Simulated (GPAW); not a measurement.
# 2H-CrSTe monolayer in an electric field

How does 2H-CrSTe monolayer screen a perpendicular field?

Method: GPAW, PAW setups; layer in a repeated cell with vacuum, relaxation of atoms and in-plane cell, in the first sound run; inputs show where later runs differ, in GPAW 26.7.0.

### Step 1. Starting point

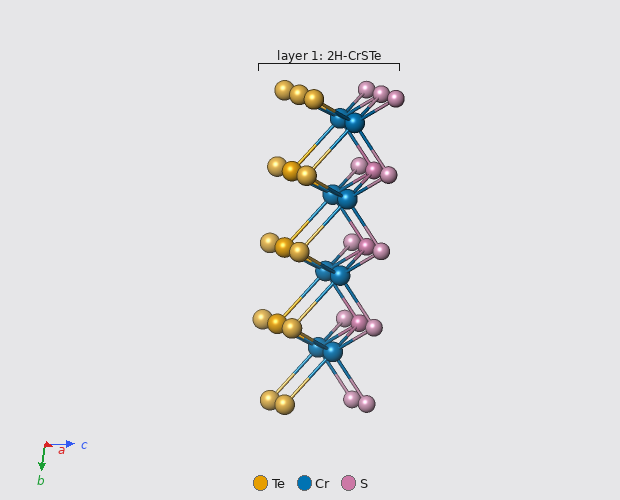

The starting structure, seen from the side, with the c axis across the page (tellurium orange, chromium blue, sulfur pink). 1×3×1 cells are drawn. Some periodic images of atoms are drawn too.

The cell holds 3 atoms: 1 Te, 1 Cr and 1 S. Cell: a = 3.365 Å, b = 3.365 Å, c = 17.074 Å, α = 90.0°, β = 90.0°, γ = 120.0°. Vacuum lies along c.

### Step 2. Relaxation

Forces are removed first; all later runs use this geometry.

File run.py:

```python
import json
import numpy as np
from ase import Atoms
from ase.filters import FrechetCellFilter
from ase.optimize import BFGS
from gpaw import GPAW, PW

slab = Atoms(
    ['Te', 'Cr', 'S'],
    positions=[
        [-0.00000, 1.94278, 7.00000],
        [0.00000, 0.00000, 8.80372],
        [-0.00000, 1.94278, 10.07361]],
    cell=[[3.365, 0.0, 0.0], [-1.6825, 2.91418, 0.0], [0.0, 0.0, 17.0736]],
    pbc=[True, True, True])

slab.calc = GPAW(mode=PW(600), xc='PBE', kpts={'size': (9, 9, 1), 'gamma': True},
                 occupations={'name': 'fermi-dirac', 'width': 0.05}, nbands='160%',
                 convergence={'density': 1e-05}, maxiter=200,
                 symmetry={'tolerance': 1e-3}, txt='slab.txt')
result = {}
# The in-plane cell is free; stress needs a cell that repeats along all three vectors
path = []
opt = BFGS(FrechetCellFilter(slab, mask=[1, 1, 0, 0, 0, 1]), maxstep=0.2)
opt.attach(lambda: path.append((slab.get_potential_energy(), slab.positions.tolist(), slab.get_forces().tolist())))
result['relaxed'] = bool(opt.run(fmax=0.02, steps=45))
result['path'] = path
result['cell'] = slab.cell.tolist()
print('in-plane lattice', slab.cell.cellpar().round(4)[[0, 1, 5]])
energy = slab.get_potential_energy()
fermi = slab.calc.get_fermi_level()
v = slab.calc.get_electrostatic_potential().mean((0, 1)) - fermi
n = slab.calc.get_pseudo_density().mean((0, 1))
L = slab.cell[2, 2]
z = np.arange(len(v)) * L / len(v)
low, high = slab.positions[:, 2].min(), slab.positions[:, 2].max()
below, above = np.interp([low - 4.8, high + 4.8], z, v)
slopes = [np.interp(x, z, np.gradient(v, z)) for x in (low - 4.8, high + 4.8)]
eps = np.array([[slab.calc.get_eigenvalues(k, s) for k in range(len(slab.calc.get_ibz_k_points()))]
                for s in range(slab.calc.get_number_of_spins())]) - fermi
top, bottom = eps[eps < 0].max(), eps[eps > 0].min()
dipole = slab.get_dipole_moment()[2]
print(f'energy {energy:.4f} eV, Fermi level {fermi:.4f} eV, dipole {dipole:.5f} e A')
print(f'potential 4.8 A off the faces, from the Fermi level: lower {below:.4f} eV, upper {above:.4f} eV')
print(f'slope of the potential there: lower {slopes[0]:.5f}, upper {slopes[1]:.5f} eV/A')
print(f'nearest levels on the mesh: {top:.4f} and {bottom:.4f} eV')
print('magnetic moment', round(slab.get_magnetic_moment(), 3))
result.update(energy=energy, fermi=fermi, dipole=dipole, below=below, above=above, slopes=slopes, edges=[top, bottom],
              z=z.tolist(), v=v.tolist(), n=n.tolist(), positions=slab.positions.tolist(),
              forces=slab.get_forces(apply_constraint=False).tolist(), moments=slab.get_magnetic_moments().tolist())
json.dump(result, open('result.json', 'w'))
```

Started as:

```console
$ OMP_NUM_THREADS=1 OPENBLAS_NUM_THREADS=1 python run.py
```

Log:

```text
Step          Energy          fmax
BFGS:    0      -17.573480        0.450857
BFGS:    1      -17.583105        0.400513
BFGS:    2      -17.592094        1.285683
BFGS:    3      -17.620820        0.268819
BFGS:    4      -17.625581        0.276850
BFGS:    5      -17.632880        0.247714
BFGS:    6      -17.634352        0.101404
BFGS:    7      -17.634710        0.023852
BFGS:    8      -17.634735        0.019922
in-plane lattice [  3.2696   3.2696 120.    ]
energy -17.6338 eV, Fermi level -0.0933 eV, dipole -0.12011 e A
potential 4.8 A off the faces, from the Fermi level: lower 4.5353 eV, upper 5.1255 eV
slope of the potential there: lower -0.13752, upper -0.13724 eV/A
nearest levels on the mesh: -0.1453 and 0.1398 eV
magnetic moment 0.0
```

Elapsed: 3 min, on 1 thread of Arm Neoverse V1, shared host; peak memory 0.31 GiB.

This run has no spin polarisation, although Cr can carry a moment.

Numbers from this step:

```yaml
dipole_along_the_normal: -0.1201 e·Å
levels_nearest_the_fermi_level_on_the_mesh: -0.1453, 0.1398 eV from the Fermi level
```

Electrostatic potential energy of an electron (without an applied field's), less the Fermi level, planar mean against z:

| z (Å) | electrostatic potential energy of an electron (without an applied field's), less the Fermi level, planar mean (eV) |
| --- | --- |
| 0 | 4.83 |
| 2 | 4.56 |
| 4 | 4.27 |
| 6 | -1.09 |
| 8 | -4.22 |
| 10 | -16.2 |
| 12 | 5.38 |
| 14 | 5.25 |
| 16 | 4.98 |

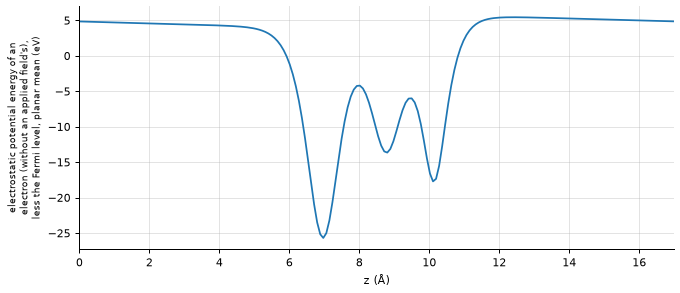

Electrostatic potential energy of an electron (without an applied field's), less the Fermi level, planar mean against z.

The pseudo valence density, planar mean oscillates, so the rows of the table below give means over windows of 1.05 Å about each position, cut where the curve ends. Its maxima inside the range that stand out by 2 % of the span (Å: e/Å³): 6.4: 0.348, 7.5: 0.405, 8.7: 0.524, 9.8: 0.491, 10.5: 0.395. Its minima: 7.0: 0.115, 8.0: 0.336, 9.2: 0.438, 10.3: 0.379.

Pseudo valence density, planar mean against z; means over each step:

```csv
z (Å),"pseudo valence density, planar mean (e/Å³)"
2.63,2.3e-5
3.68,4.6e-4
4.73,0.00921
5.78,0.137
6.83,0.245
7.88,0.366
8.93,0.472
9.98,0.432
11.03,0.180
12.08,0.00985
13.13,4.0e-4
14.18,2.0e-5
```

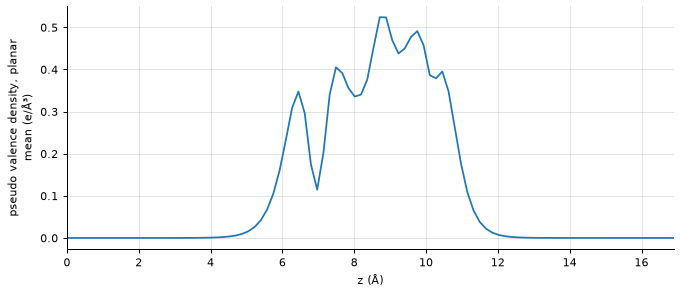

Pseudo valence density, planar mean, plotted against z.

The relaxation lowered the energy of the cell by 0.0684 eV (energies extrapolated to zero smearing; the optimiser's log prints free energies). The largest force left on a free atom is 0.020 eV/Å.

### Step 3. Plane waves, PBE

The work function is the vacuum plateau of the electrostatic potential less the Fermi level; a dipole layer lets the two faces have plateaus of their own.

This step: GPAW, PAW setups; slab in vacuum (GPAW 26.7.0).

The cell differs from the one that the last finished run ended in (c 17.074 → 17.176 Å).

run.py, as its differences from that of step 2:

```diff
@@ -3,4 +3,2 @@
 from ase import Atoms
-from ase.filters import FrechetCellFilter
-from ase.optimize import BFGS
 from gpaw import GPAW, PW
@@ -10,21 +8,14 @@
     positions=[
-        [-0.00000, 1.94278, 7.00000],
-        [0.00000, 0.00000, 8.80372],
-        [-0.00000, 1.94278, 10.07361]],
-    cell=[[3.365, 0.0, 0.0], [-1.6825, 2.91418, 0.0], [0.0, 0.0, 17.0736]],
-    pbc=[True, True, True])
+        [-0.00000, 1.88768, 7.00000],
+        [-0.00000, -0.00000, 8.81299],
+        [-0.00000, 1.88768, 10.17627]],
+    cell=[[3.26957, 0.0, 0.0], [-1.63478, 2.83153, 0.0], [0.0, 0.0, 17.1763]],
+    pbc=[True, True, False])
 
-slab.calc = GPAW(mode=PW(600), xc='PBE', kpts={'size': (9, 9, 1), 'gamma': True},
+slab.calc = GPAW(mode=PW(400), xc='PBE', kpts={'size': (9, 9, 1), 'gamma': True},
                  occupations={'name': 'fermi-dirac', 'width': 0.05}, nbands='160%',
                  convergence={'density': 1e-05}, maxiter=200,
+                 poissonsolver={'dipolelayer': 'xy'},
                  symmetry={'tolerance': 1e-3}, txt='slab.txt')
 result = {}
-# The in-plane cell is free; stress needs a cell that repeats along all three vectors
-path = []
-opt = BFGS(FrechetCellFilter(slab, mask=[1, 1, 0, 0, 0, 1]), maxstep=0.2)
-opt.attach(lambda: path.append((slab.get_potential_energy(), slab.positions.tolist(), slab.get_forces().tolist())))
-result['relaxed'] = bool(opt.run(fmax=0.02, steps=45))
-result['path'] = path
-result['cell'] = slab.cell.tolist()
-print('in-plane lattice', slab.cell.cellpar().round(4)[[0, 1, 5]])
 energy = slab.get_potential_energy()
```

Log:

```text
energy -17.5717 eV, Fermi level -0.1329 eV, dipole -0.08080 e A
potential 4.8 A off the faces, from the Fermi level: lower 4.0629 eV, upper 5.6399 eV
slope of the potential there: lower -0.00031, upper 0.00007 eV/A
nearest levels on the mesh: -0.1376 and 0.1332 eV
magnetic moment 0.0
```

It took 14 s on 1 thread; peak memory 0.17 GiB.

Numbers from this step:

```
dipole along the normal                    : -0.08080 e·Å
levels nearest the Fermi level on the mesh : -0.1376, 0.1332 eV from the Fermi level
upper work function                        : 5.640 eV
lower work function                        : 4.063 eV
```

The electrostatic potential energy of an electron (without an applied field's), less the Fermi level, planar mean by z:

```csv
z (Å),"electrostatic potential energy of an electron (without an applied field's), less the Fermi level, planar mean (eV)"
0,4.85
1,4.06
2,4.06
3,4.06
4,4.05
5,3.77
6,-0.632
7,-25.6
8,-4.29
9,-12.2
10,-15.3
11,1.95
12,5.48
13,5.63
14,5.64
15,5.64
16,5.64
17,5.25
```

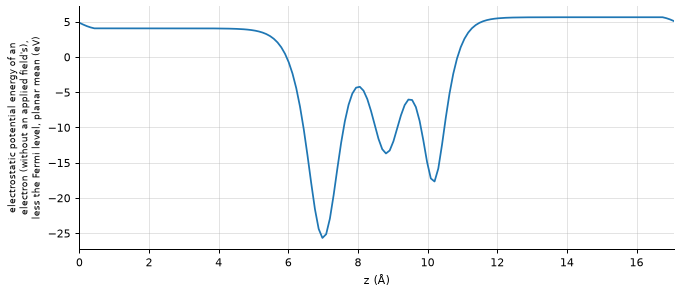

Electrostatic potential energy of an electron (without an applied field's), less the Fermi level, planar mean, plotted against z.

The pseudo valence density, planar mean oscillates, so the rows of the table below give means over windows of 1.07 Å about each position, cut where the curve ends. Its maxima inside the range that stand out by 2 % of the span (Å: e/Å³): 6.4: 0.345, 7.5: 0.403, 8.8: 0.533, 9.9: 0.483, 10.5: 0.392. Its minima: 7.1: 0.139, 8.2: 0.335, 9.2: 0.441, 10.3: 0.377.

The pseudo valence density, planar mean by z; means over each step:

```csv
z (Å),"pseudo valence density, planar mean (e/Å³)"
2.67,2.8e-5
3.74,5.5e-4
4.81,0.0111
5.88,0.159
6.95,0.251
8.02,0.372
9.09,0.477
10.16,0.415
11.23,0.127
12.30,0.00546
13.37,2.0e-4
14.44,9.1e-6
```

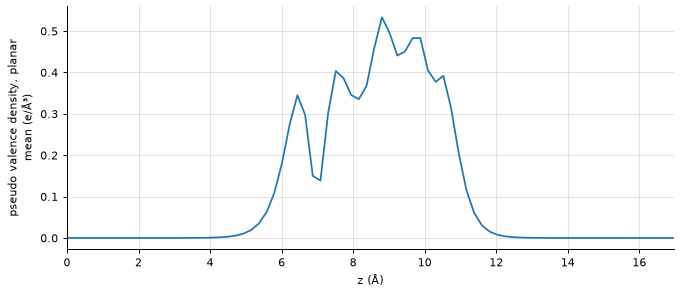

Pseudo valence density, planar mean against z.

The potential is flat to 3.1e-4 eV/Å where it is read, so the vacuum is wide enough.

### Step 4. Field on

A uniform field along the normal polarises the slab; the atoms stay fixed, so this is the electronic response alone.

run.py, as its differences from that of step 3:

```diff
@@ -4,2 +4,3 @@
 from gpaw import GPAW, PW
+from gpaw.external import ConstantElectricField
 
@@ -18,2 +19,3 @@
                  poissonsolver={'dipolelayer': 'xy'},
+                 external=ConstantElectricField(-0.2, [0, 0, 1]),
                  symmetry={'tolerance': 1e-3}, txt='slab.txt')
```

Log:

```text
energy -17.5937 eV, Fermi level -0.1165 eV, dipole -0.13801 e A
potential 4.8 A off the faces, from the Fermi level: lower 3.4736 eV, upper 6.1711 eV
slope of the potential there: lower -0.00020, upper 0.00011 eV/A
nearest levels on the mesh: -0.1487 and 0.1424 eV
magnetic moment 0.0
```

It took 43 s on 1 thread; peak memory 0.21 GiB.

This step gave:

```yaml
dipole_along_the_normal: -0.1380 e·Å
levels_nearest_the_fermi_level_on_the_mesh: -0.1487, 0.1424 eV from the Fermi level
potential_below_the_slab_the_applied_field_s_own_ramp_left_out: 3.474 eV from the Fermi level
potential_above_the_slab_the_applied_field_s_own_ramp_left_out: 6.171 eV from the Fermi level
```

The electrostatic potential energy of an electron (without an applied field's), less the Fermi level, planar mean by z:

| z (Å) | electrostatic potential energy of an electron (without an applied field's), less the Fermi level, planar mean (eV) |
| --- | --- |
| 0 | 4.82 |
| 2 | 3.47 |
| 4 | 3.46 |
| 6 | -1.11 |
| 8 | -4.39 |
| 10 | -15.0 |
| 12 | 5.99 |
| 14 | 6.17 |
| 16 | 6.17 |

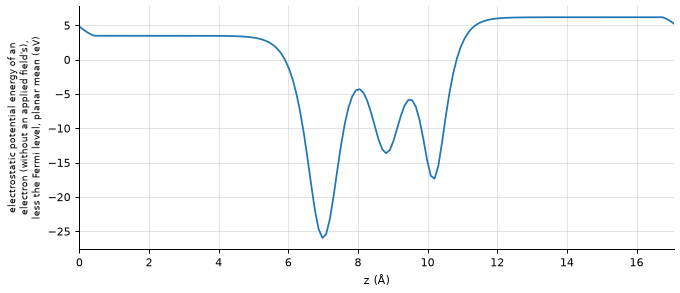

Electrostatic potential energy of an electron (without an applied field's), less the Fermi level, planar mean, plotted against z.

The dipole is now -0.138 e Å, against -0.081 in the run without a field.

### Step 5. Field on

run.py, as its differences from that of step 4:

```diff
@@ -19,3 +19,3 @@
                  poissonsolver={'dipolelayer': 'xy'},
-                 external=ConstantElectricField(-0.2, [0, 0, 1]),
+                 external=ConstantElectricField(-0.1, [0, 0, 1]),
                  symmetry={'tolerance': 1e-3}, txt='slab.txt')
```

Log:

```text
energy -17.5812 eV, Fermi level -0.1243 eV, dipole -0.10935 e A
potential 4.8 A off the faces, from the Fermi level: lower 3.7675 eV, upper 5.9048 eV
slope of the potential there: lower -0.00025, upper 0.00008 eV/A
nearest levels on the mesh: -0.1431 and 0.1378 eV
magnetic moment 0.0
```

Run time: 43 s. Hardware: 1 thread; peak memory 0.21 GiB.

This step gave:

```yaml
dipole_along_the_normal: -0.1093 e·Å
levels_nearest_the_fermi_level_on_the_mesh: -0.1431, 0.1378 eV from the Fermi level
potential_below_the_slab_the_applied_field_s_own_ramp_left_out: 3.768 eV from the Fermi level
potential_above_the_slab_the_applied_field_s_own_ramp_left_out: 5.905 eV from the Fermi level
```

Table of electrostatic potential energy of an electron (without an applied field's), less the Fermi level, planar mean by z:

```
z (Å)  electrostatic potential energy of an electron (without an applied field's), less the Fermi level, planar mean (eV)
    0                                                                                                                4.84
    1                                                                                                                3.77
    2                                                                                                                3.77
    3                                                                                                                3.77
    4                                                                                                                3.75
    5                                                                                                                3.49
    6                                                                                                              -0.871
    7                                                                                                               -25.7
    8                                                                                                               -4.34
    9                                                                                                               -12.1
   10                                                                                                               -15.1
   11                                                                                                                2.18
   12                                                                                                                5.74
   13                                                                                                                5.90
   14                                                                                                                5.90
   15                                                                                                                5.90
   16                                                                                                                5.90
   17                                                                                                                5.37
```

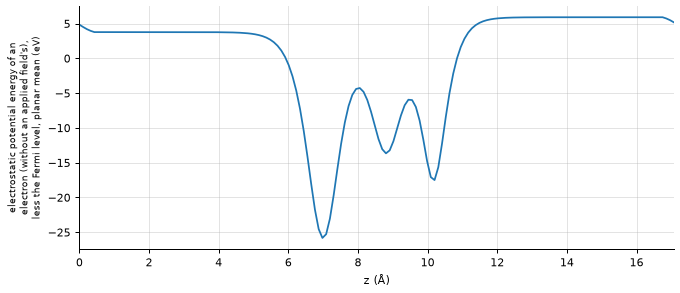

Electrostatic potential energy of an electron (without an applied field's), less the Fermi level, planar mean, plotted against z.

The dipole is now -0.109 e Å, against -0.081 in the run without a field.

### Step 6. In a field

run.py, as its differences from that of step 5:

```diff
@@ -19,3 +19,3 @@
                  poissonsolver={'dipolelayer': 'xy'},
-                 external=ConstantElectricField(-0.1, [0, 0, 1]),
+                 external=ConstantElectricField(-0.05, [0, 0, 1]),
                  symmetry={'tolerance': 1e-3}, txt='slab.txt')
```

Log:

```text
energy -17.5761 eV, Fermi level -0.1284 eV, dipole -0.09502 e A
potential 4.8 A off the faces, from the Fermi level: lower 3.9149 eV, upper 5.7722 eV
slope of the potential there: lower -0.00027, upper 0.00007 eV/A
nearest levels on the mesh: -0.1403 and 0.1355 eV
magnetic moment 0.0
```

It took 41 s on 1 thread; peak memory 0.21 GiB.

Electrostatic potential energy of an electron (without an applied field's), less the Fermi level, planar mean against z:

```
z (Å)  electrostatic potential energy of an electron (without an applied field's), less the Fermi level, planar mean (eV)
    0                                                                                                                4.84
    2                                                                                                                3.91
    4                                                                                                                3.90
    6                                                                                                              -0.751
    8                                                                                                               -4.31
   10                                                                                                               -15.2
   12                                                                                                                5.61
   14                                                                                                                5.77
   16                                                                                                                5.77
```

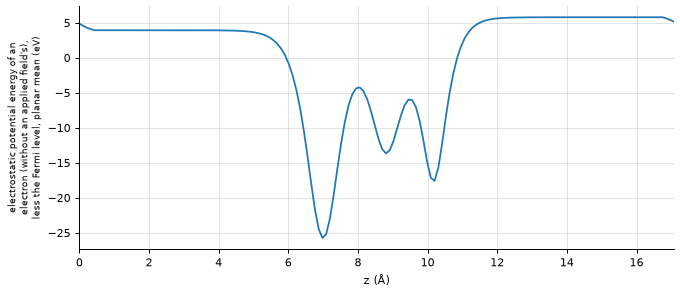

Electrostatic potential energy of an electron (without an applied field's), less the Fermi level, planar mean, plotted against z.

### Step 7. In a field

run.py, as its differences from that of step 6:

```diff
@@ -19,3 +19,3 @@
                  poissonsolver={'dipolelayer': 'xy'},
-                 external=ConstantElectricField(-0.05, [0, 0, 1]),
+                 external=ConstantElectricField(0.05, [0, 0, 1]),
                  symmetry={'tolerance': 1e-3}, txt='slab.txt')
```

Log:

```text
energy -17.5679 eV, Fermi level -0.1375 eV, dipole -0.06633 e A
potential 4.8 A off the faces, from the Fermi level: lower 4.2112 eV, upper 5.5078 eV
slope of the potential there: lower -0.00034, upper 0.00005 eV/A
nearest levels on the mesh: -0.1348 and 0.1309 eV
magnetic moment 0.0
```

Elapsed: 41 s, on 1 thread; peak memory 0.21 GiB.

### Step 8. Field on

run.py, as its differences from that of step 7:

```diff
@@ -19,3 +19,3 @@
                  poissonsolver={'dipolelayer': 'xy'},
-                 external=ConstantElectricField(0.05, [0, 0, 1]),
+                 external=ConstantElectricField(0.1, [0, 0, 1]),
                  symmetry={'tolerance': 1e-3}, txt='slab.txt')
```

Log:

```text
energy -17.5649 eV, Fermi level -0.1424 eV, dipole -0.05197 e A
potential 4.8 A off the faces, from the Fermi level: lower 4.3601 eV, upper 5.3760 eV
slope of the potential there: lower -0.00037, upper 0.00004 eV/A
nearest levels on the mesh: -0.1321 and 0.1287 eV
magnetic moment 0.0
```

Wall time 41 s (1 thread); peak memory 0.21 GiB.

Electrostatic potential energy of an electron (without an applied field's), less the Fermi level, planar mean against z:

| z (Å) | electrostatic potential energy of an electron (without an applied field's), less the Fermi level, planar mean (eV) |
| --- | --- |
| 0 | 4.87 |
| 1 | 4.36 |
| 2 | 4.36 |
| 3 | 4.36 |
| 4 | 4.34 |
| 5 | 4.06 |
| 6 | -0.393 |
| 7 | -25.4 |
| 8 | -4.24 |
| 9 | -12.2 |
| 10 | -15.4 |
| 11 | 1.73 |
| 12 | 5.22 |
| 13 | 5.37 |
| 14 | 5.38 |
| 15 | 5.38 |
| 16 | 5.38 |
| 17 | 5.12 |

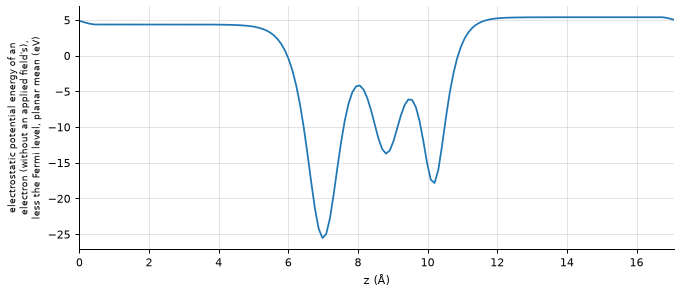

Electrostatic potential energy of an electron (without an applied field's), less the Fermi level, planar mean against z.

The dipole is now -0.0520 e Å, against -0.081 in the run without a field.

### Step 9. In a field

run.py, as its differences from that of step 8:

```diff
@@ -19,3 +19,3 @@
                  poissonsolver={'dipolelayer': 'xy'},
-                 external=ConstantElectricField(0.1, [0, 0, 1]),
+                 external=ConstantElectricField(0.2, [0, 0, 1]),
                  symmetry={'tolerance': 1e-3}, txt='slab.txt')
```

Log:

```text
energy -17.5611 eV, Fermi level -0.1528 eV, dipole -0.02322 e A
potential 4.8 A off the faces, from the Fermi level: lower 4.6593 eV, upper 5.1133 eV
slope of the potential there: lower -0.00046, upper 0.00003 eV/A
nearest levels on the mesh: -0.1267 and 0.1242 eV
magnetic moment 0.0
```

Run time: 43 s. Hardware: 1 thread; peak memory 0.21 GiB.

The dipole is now -0.0232 e Å, against -0.081 in the run without a field.

(Continued in part 2 of 2.)

[Logs are printed without paths, hosts, clocks, repeated set-up lines and the standing remarks that a program may print on its own settings, such as how far it seeks lower states.]

[Hosts, paths, dates, database ids (printed as entryN), source tags and the programs' standing remarks are cut or masked in the printed files.]
